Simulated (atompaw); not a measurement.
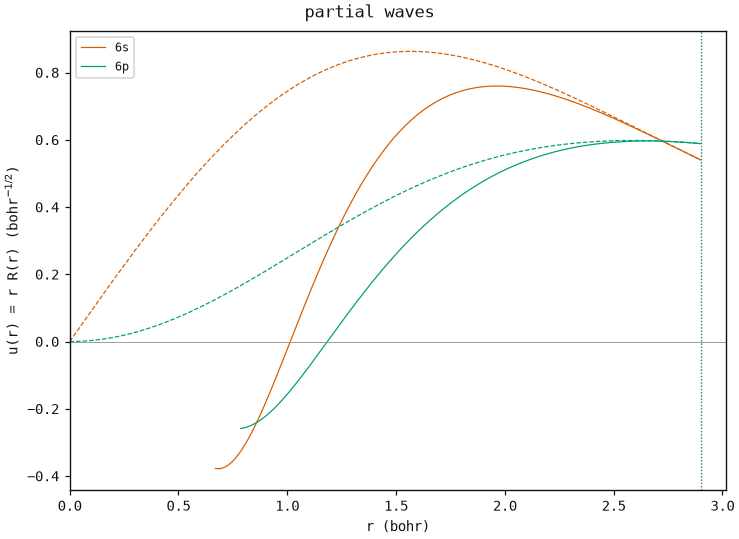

Fig. 1: Partial waves u(r) = r R(r), all-electron (solid) and pseudo (dashed). Dotted lines mark the matching radii. The innermost oscillations of some all-electron curves aren't drawn. Pseudo-waves: 6s has no node; 6p has no node.

## Run report: Pb, pseudopotential generation

Lead (Pb, Z = 82), core [Xe] 4f14 5d10, reference valence 6s2 6p2, valence charge 4. Computed at this level: PAW (atompaw) potential, PBE, scalar-relativistic, made with atompaw 4.2.0.5.

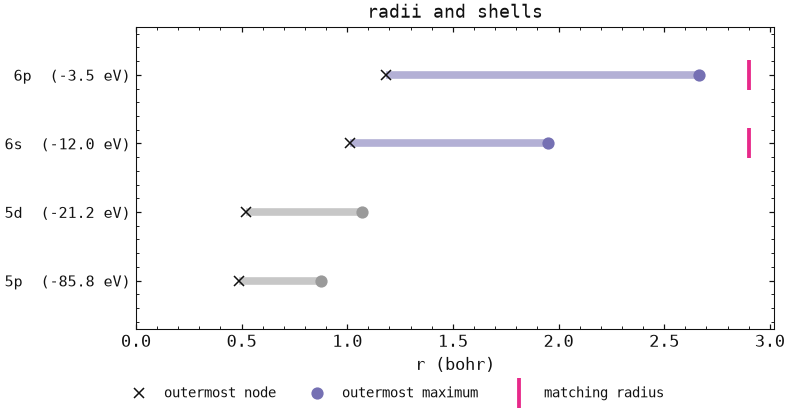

Fig. 2: Outer shells of the all-electron reference atom: each bar runs from the outermost node (or the nucleus) to the outermost maximum of u(r); the tick is the radius chosen for the pseudo-wave. Shells without a tick have no pseudo-wave of their own. Levels, nodes and maxima are from ld1.x, scalar-relativistic.

- Radii against the shells: 6s: 2.90 bohr, outside the maximum; 6p: 2.90 bohr, outside the maximum.

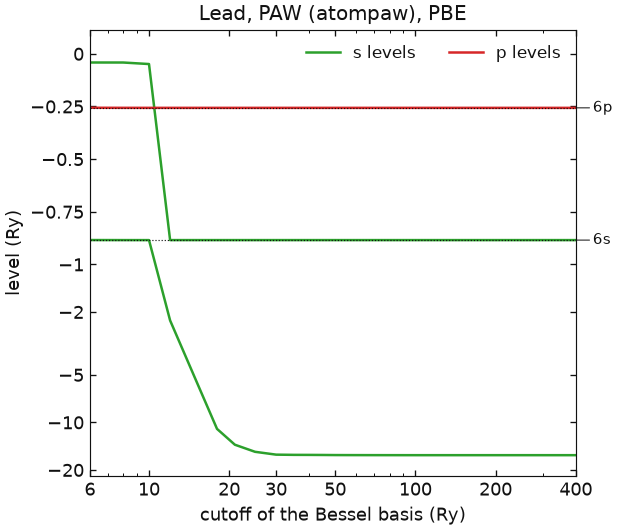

Fig. 3: The pseudo-atom Hamiltonian at the reference potential is diagonalised in spherical Bessel functions (20 bohr box) up to the cutoff. Curves: the lowest levels of each channel that holds a bound state. Dotted lines: the all-electron valence levels.

- Ghost states: ghost state below the valence levels: s at -219.7 eV. A ghost is a state of the pseudo-atom that lies below a valence level of its channel, or is bound in a channel without one, and matches no all-electron valence level; bound levels above the valence ones can be real empty states. In Ry: s -16.15.
- All-electron valence levels: 6s: -0.88 Ry; 6p: -0.26 Ry.
- Onset of the ghost: the lowest s curve lies clearly below the lowest valence level of its channel from about 12 Ry on and ends at -16.15 Ry.

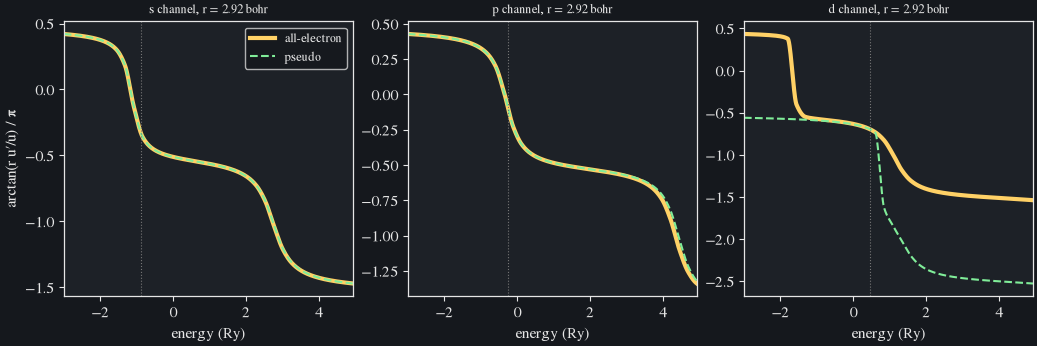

Fig. 4: Unwrapped phase arctan(r u′/u) in units of π against energy, all-electron (solid) and pseudo (dashed); the pseudo phase is matched to the all-electron one at the reference energy. Here u = r R(r). A near-vertical step is a level narrower than the spacing of the points behind the curves. The dotted line marks the reference energy of the channel.

- Ghost states: Going away from the reference energies, the phases part by more than π/2 in: d at about 0.8 Ry (above its reference energy, pseudo phase lower); d at about -1.7 Ry (below its reference energy, pseudo phase lower, at the 5d core level, which only the all-electron atom has). Such a step is either a state that only one of the two atoms has or an ordinary level shifted in energy. The separate test gives: ghost state below the valence levels: s at -219.7 eV. The bound ghosts lie below the range of the plot.
- Range over which the phases agree within 0.05 rad: s: over the whole range drawn; p: up to about 3.7 Ry; d: between about -0.9 and 0.6 Ry.
- First channel to depart above its reference energy: the d channel: its phase error passes 0.05 rad 0.2 Ry above its reference energy, against 3.9 Ry for p.

Input and output of the run follow.

**Input**
```
Pb 82
GGA-PBE scalarrelativistic loggrid 2001 logderivrange -3 5 201
6 6 5 4 0 0
6 1 2
0 0 0
c
c
c
c
c
v
c
c
c
c
v
c
c
c
c
2
2.90 2.30 2.05 1.60
y
1.3
n
y
0.3
n
y
0.45
n
custom rrkj gramschmidtortho sinc
3 0.5 troulliermartins
2.90
2.00
2.90
2.90
2.90
```

The lines that ask for output files, and the closing END, are left off the end of the input.

Command:
```bash
atompaw < Pb.input > Pb.log
```

**Output**
```
 Completed calculations for Pb (AE)

 Exchange-correlation type: GGA, Perdew-Burke-Ernzerhof

 Radial integration grid is logarithmic
 r0 =   8.3947254E-05 h =   6.8836748E-03   n =      2001 rmax =   8.0000000E+01

 Scalar relativistic calculation

 AEatom converged in  42 iterations
   nz     =  82.00
   delta  =       3.765875523732E-15

 All Electron Orbital energies:
  n  l      occupancy      energy
  1  0      2.0000000E+00 -6.4780693E+03
  2  0      2.0000000E+00 -1.1586574E+03
  3  0      2.0000000E+00 -2.7813853E+02
  4  0      2.0000000E+00 -6.2973124E+01
  5  0      2.0000000E+00 -1.0595698E+01
  6  0      2.0000000E+00 -8.8494198E-01
  2  1      6.0000000E+00 -9.9364490E+02
  3  1      6.0000000E+00 -2.3083575E+02
  4  1      6.0000000E+00 -4.7475174E+01
  5  1      6.0000000E+00 -6.3087663E+00
  6  1      2.0000000E+00 -2.5707858E-01
  3  2      1.0000000E+01 -1.8264935E+02
  4  2      1.0000000E+01 -2.9553247E+01
  5  2      1.0000000E+01 -1.5564972E+00
  4  3      1.4000000E+01 -9.7673575E+00

 Total energy
   Total                    :   -41763.81682697263750

 ---
 Completed calculations for Pb (SC)

 Exchange-correlation type: GGA, Perdew-Burke-Ernzerhof

 Radial integration grid is logarithmic
 r0 =   8.3947254E-05 h =   6.8836748E-03   n =      2001 rmax =   8.0000000E+01

 Scalar relativistic calculation

 SCatom converged in   2 iterations
   nz     =  82.00
   delta  =       1.773849823040E-17

 Valence Electron Orbital energies:
  n  l      occupancy      energy
   6  0      2.0000000E+00 -8.8494198E-01
   6  1      2.0000000E+00 -2.5707858E-01

 Total energy
   Total                    :   -41763.81682697308861
   Valence                  :     -776.73390906606812

 PAW parameters:
       lmax =            2
         rc =    2.9181543497595985
        irc =         1520
   rc_shape =    2.3091946229739948
    rc_vloc =    2.0541699132602007
    rc_core =    1.6032744132057286
   Vloc: Norm-conserving Troullier-Martins with l= 3;e=   5.0000E-01
   Projector type: RRKJ pseudization + Gram-Schmidt ortho.
   Sinc^2 compensation charge shape zeroed at   2.3092E+00

 Number of basis functions     5
 No.   n  nodes  l      Energy         Cp coeff         Occ
  1    6    5    0   -0.8849420E+00  0.1000000E+01  0.2000000E+01
  2  999    6    0    0.1300000E+01  0.3544823E-01  0.0000000E+00
  3    6    4    1   -0.2570786E+00  0.1000000E+01  0.2000000E+01
  4  999    5    1    0.3000000E+00  0.3842496E-02  0.0000000E+00
  5  999    3    2    0.4500000E+00  0.1000000E+01  0.0000000E+00

 Eigenvalues of overlap operator (in the basis of projectors):
    1        3.44763094E-02
    2        7.56048651E-02
    3        1.47912679E+00
    4        2.63043345E+00
    5        1.00109972E+01

 Orbital leakage outside PAW augmentation regions
   orb  is_core?  %out_of_sphere
   1 0    T           0.00
   2 0    T           0.00
   3 0    T          -0.00
   4 0    T          -0.00
   5 0    T           0.00
   6 0    F          20.41
   2 1    T           0.00
   3 1    T           0.00
   4 1    T           0.00
   5 1    T           0.01
   6 1    F          57.45
   3 2    T           0.00
   4 2    T           0.00
   5 2    T           1.04
   4 3    T           0.00

 Summary of PAW energies
   Total valence energy     :   -776.73395495585100
   Smooth energy            :    -21.65535776373369
   One center               :   -755.07859719211729
   Smooth kinetic           :      2.86248369434430
   Vloc energy              :     -5.70559291069798
   Smooth exch-corr         :    -24.60137186261024
   One-center xc            :   -748.16882196840379
```

**Summary**

- outcome: generated, with a ghost state
- cutoffs needed: 6 Ry or less and 8 Ry (the cutoffs, on a coarse ladder, from which the occupation-weighted sum of valence levels, in a spherical-Bessel basis at the reference potential, stays within 10 and 1 mRy of its value at 400 Ry); ghost states and empty shells don't enter this sum
- ghost test: ghost state below the valence levels: s at -219.7 eV (spherical-Bessel basis up to 400 Ry, 20 bohr box)
- lowest eigenvalue of the overlap operator S in a Bessel basis (separate test): 0.062 (s channel)
- overlap eigenvalues printed by atompaw (projector basis): 0.0345, 0.0756, 1.48, 2.63, 10
- share of each valence orbital outside the PAW sphere: 6s 20 %, 6p 57 %
- clearest signs, in the scattering phases, of states that the all-electron atom lacks: d near 0.8 Ry
- range over which the phases arctan(r u′/u) at the test radius agree within 0.05 rad (a looser test near the poles than one of phase shifts): s: over the whole range computed; p: up to about 3.7 Ry; d: between about -0.9 and 0.6 Ry
- valence energy, all-electron and PAW: −776.7339 and −776.7340 Ry
- hardware: 1 CPU thread, shared host
- wall time: 10 s

**Remarks**

The potential has a bound ghost state, so it can't be used as it stands.
